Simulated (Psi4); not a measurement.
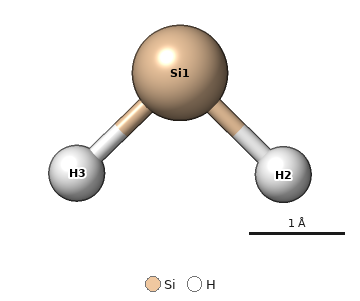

The structure (ball-and-stick view, seen on its broad side; atoms are numbered from 1 in the order of the input). Bond lengths as drawn: H–Si 1.53 Å.

**Single-point calculation, with input and output: SiH2**

The run: single-point calculation of SiH2, SMILES [SiH2]. Method and program: SCAN/def2-TZVP, RKS (Psi4 1.11).

The geometry comes from this level: PBE0-D4/def2-TZVP.

Input (calc.py):
```python
import psi4

psi4.set_memory('1600 MB')
psi4.set_num_threads(1)
psi4.core.set_output_file('run.log', False)

m = psi4.geometry("""
Si    -0.92823347     0.88552566    -0.40364550
H      1.58793686     1.09339554     0.98738190
H     -0.65970339    -1.97892120    -0.58373640
units au
symmetry c1
""")

psi4.set_options({
    'puream': True,
    'scf_type': 'pk',
    'dft_radial_points': 250,
    'dft_spherical_points': 1202,
})

result, w = psi4.energy("scan/def2-TZVP", return_wfn=True)
print(f'total energy {result:.8f} hartree = {result * 27.211386:.5f} eV')
```

Hardware: 1 thread of Intel Xeon (Granite Rapids), 16 GiB of memory available, shared host.

Command:
```bash
python calc.py
```

What the program printed:
```
=> Loading Basis Set <=

    Name: DEF2-TZVP
    Role: ORBITAL
    Keyword: BASIS

         ---------------------------------------------------------
                                   SCF
                              RKS Reference
                        1 Threads,   1525 MiB Core
         ---------------------------------------------------------

  ==> Geometry <==

    Molecular point group: c1
    Full point group: Cs

    Geometry (in Bohr), charge = 0, multiplicity = 1:

       Center              X                  Y                   Z               Mass
    ------------   -----------------  -----------------  -----------------  -----------------
         SI          -0.101645955390     0.089712837098    -0.000000000000    27.976926534650
         H            2.773356345682     0.298619545863     0.000000000000     1.007825032230
         H            0.048305486021    -2.789021522844    -0.000000000000     1.007825032230

  Running in c1 symmetry.

  Rotational constants: A =      7.86762  B =      7.04414  C =      3.71657 [cm^-1]
  Rotational constants: A = 235865.19166  B = 211177.93881  C = 111419.95395 [MHz]
  Nuclear repulsion =    9.956246047361175

  Charge       = 0
  Multiplicity = 1
  Electrons    = 16
  Nalpha       = 8
  Nbeta        = 8

  ==> Algorithm <==

  SCF Algorithm Type is PK.
  DIIS enabled.
  MOM disabled.
  Fractional occupation disabled.
  Guess Type is SAD.
  Energy threshold   = 1.00e-06
  Density threshold  = 1.00e-06
  Integral threshold = 1.00e-12

  ==> Primary Basis <==

  Basis Set: DEF2-TZVP
    Blend: DEF2-TZVP
    Number of shells: 21
    Number of basis functions: 49
    Number of Cartesian functions: 54
    Spherical Harmonics?: true
    Max angular momentum: 3

  ==> DFT Potential <==

   => LibXC <=

    Version 7.1.2

   => Composite Functional: SCAN <=

    Deriv               =              1
    GGA                 =           TRUE
    Meta                =           TRUE

    Exchange Hybrid     =          FALSE
    MP2 Hybrid          =          FALSE

   => Exchange Functionals <=

    1.0000   XC_MGGA_X_SCAN

   => Correlation Functionals <=

    1.0000   XC_MGGA_C_SCAN

   => LibXC Density Thresholds  <==

    XC_MGGA_C_SCAN:  1.00E-15
    XC_MGGA_X_SCAN:  1.00E-15

   => Molecular Quadrature <=

    Radial Scheme          =       TREUTLER
    Pruning Scheme         =           NONE
    Nuclear Scheme         =       TREUTLER

    Blocking Scheme        =         OCTREE
    BS radius alpha        =              1
    Pruning alpha          =              1
    Radial Points          =            250
    Spherical Points       =           1202
    Total Points           =         860361
    Total Blocks           =           5736
    Max Points             =            256
    Max Functions          =             49
    Weights Tolerance      =       1.00E-15

  ==> Integral Setup <==

  Using in-core PK algorithm.
   Calculation information:
      Number of atoms:                   3
      Number of AO shells:              21
      Number of primitives:             39
      Number of atomic orbitals:        54
      Number of basis functions:        49

      Integral cutoff                 1.00e-12
      Number of threads:                 1

  Performing in-core PK
  Using 1501850 doubles for integral storage.
  We computed 26796 shell quartets total.
  Whereas there are 26796 unique shell quartets.

  ==> DiskJK: Disk-Based J/K Matrices <==

    J tasked:                  Yes
    K tasked:                   No
    wK tasked:                  No
    Memory [MiB]:               43
    Schwarz Cutoff:          1E-12

  Cached 33.3% of DFT collocation blocks in 0.914 [GiB].

  Minimum eigenvalue in the overlap matrix is 1.2824573348E-02.
  Reciprocal condition number of the overlap matrix is 2.9233766809E-03.
    Using symmetric orthogonalization.

  ==> Pre-Iterations <==

  SCF Guess: Superposition of Atomic Densities via on-the-fly atomic UHF (no occupation information).

   -------------------------
    Irrep   Nso     Nmo
   -------------------------
     A         49      49
   -------------------------
    Total      49      49
   -------------------------

  ==> Iterations <==

                        Total Energy        Delta E     RMS |[F,P]|

   @RKS iter SAD:  -290.26662259005053   -2.90267e+02   0.00000e+00
   @RKS iter   1:  -290.58909819743127   -3.22476e-01   6.08620e-03 ADIIS/DIIS
   @RKS iter   2:  -290.61304764716385   -2.39494e-02   3.55686e-03 ADIIS/DIIS
   @RKS iter   3:  -290.62219769236384   -9.15005e-03   1.73045e-04 ADIIS/DIIS
   @RKS iter   4:  -290.62222690323216   -2.92109e-05   2.16560e-05 DIIS
   @RKS iter   5:  -290.62222763019906   -7.26967e-07   1.19527e-05 DIIS
   @RKS iter   6:  -290.62222795844474   -3.28246e-07   1.24020e-06 DIIS
   @RKS iter   7:  -290.62222796056136   -2.11662e-09   1.88287e-07 DIIS
  Energy and wave function converged.

  ==> Post-Iterations <==

   Electrons on quadrature grid:
      Ntotal   =   15.9999999975 ; deviation = -2.501e-09

    Orbital Energies [Eh]
    ---------------------

    Doubly Occupied:

       1A    -65.842671     2A     -5.224573     3A     -3.572589
       4A     -3.562071     5A     -3.559275     6A     -0.476385
       7A     -0.304036     8A     -0.222123

    Virtual:

       9A     -0.141531    10A      0.011858    11A      0.058716
      12A      0.164343    13A      0.181761    14A      0.185613
      15A      0.188492    16A      0.189174    17A      0.212303
      18A      0.212878    19A      0.328833    20A      0.412017
      21A      0.450435    22A      0.514085    23A      0.927534
      24A      0.949421    25A      0.955255    26A      0.956140
      27A      0.958045    28A      0.966723    29A      0.975486
      30A      0.996165    31A      1.009051    32A      1.014353
      33A      1.151807    34A      1.171846    35A      1.246055
      36A      1.330085    37A      1.409162    38A      1.746361
      39A      1.868518    40A      1.916412    41A      2.030822
      42A      2.230504    43A      2.347138    44A      2.675031
      45A      2.729102    46A      6.006588    47A      6.098366
      48A      6.106215    49A      9.806999

    Final Occupation by Irrep:
              A
    DOCC [     8 ]
    NA   [     8 ]
    NB   [     8 ]

  @RKS Final Energy:  -290.62222796056136

   => Energetics <=

    Nuclear Repulsion Energy =              9.9562460473611747
    One-Electron Energy =                -421.8875881192500401
    Two-Electron Energy =                 142.8981489132034710
    DFT Exchange-Correlation Energy =     -21.5890348018759290
    Empirical Dispersion Energy =           0.0000000000000000
    VV10 Nonlocal Energy =                  0.0000000000000000
    Total Energy =                       -290.6222279605613608

Computation Completed

Properties will be evaluated at   0.000000,   0.000000,   0.000000 [a0]

Properties computed using the SCF density matrix

 Multipole Moments:

 ------------------------------------------------------------------------------------
     Multipole            Electronic (a.u.)      Nuclear  (a.u.)        Total (a.u.)
 ------------------------------------------------------------------------------------

 L = 1.  Multiply by 2.5417464519 to convert [e a0] to [Debye]
 Dipole X            :         -1.3415939            1.3986185            0.0570246
 Dipole Y            :          1.1841231           -1.2344223           -0.0502992
 Dipole Z            :         -0.0000000            0.0000000           -0.0000000
 Magnitude           :                                                    0.0760382

 ------------------------------------------------------------------------------------

	total time  =         16 seconds =       0.27 minutes
```

Standard output:
```
total energy -290.62222796 hartree = -7908.23363 eV
```

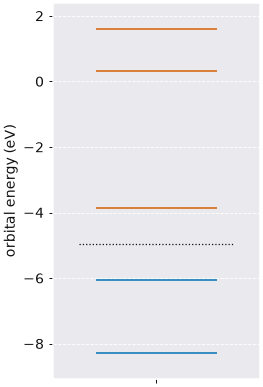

Orbital energies near the frontier; the dotted line parts filled from empty levels, and levels within 0.02 eV of each other stand side by side. Highest filled −6.04 eV, lowest empty −3.85 eV, 2.19 eV apart.

Summary:

```json
{"quantity": "outcome", "value": "converged"}
{"quantity": "total energy", "value": "−290.622228 hartree"}
{"quantity": "basis functions", "value": "49"}
{"quantity": "HOMO", "value": "−6.04 eV"}
{"quantity": "LUMO", "value": "−3.85 eV"}
{"quantity": "dipole moment", "value": "0.19 D"}
{"quantity": "wall time", "value": "17 s"}
{"quantity": "peak memory", "value": "1.3 GiB"}
```
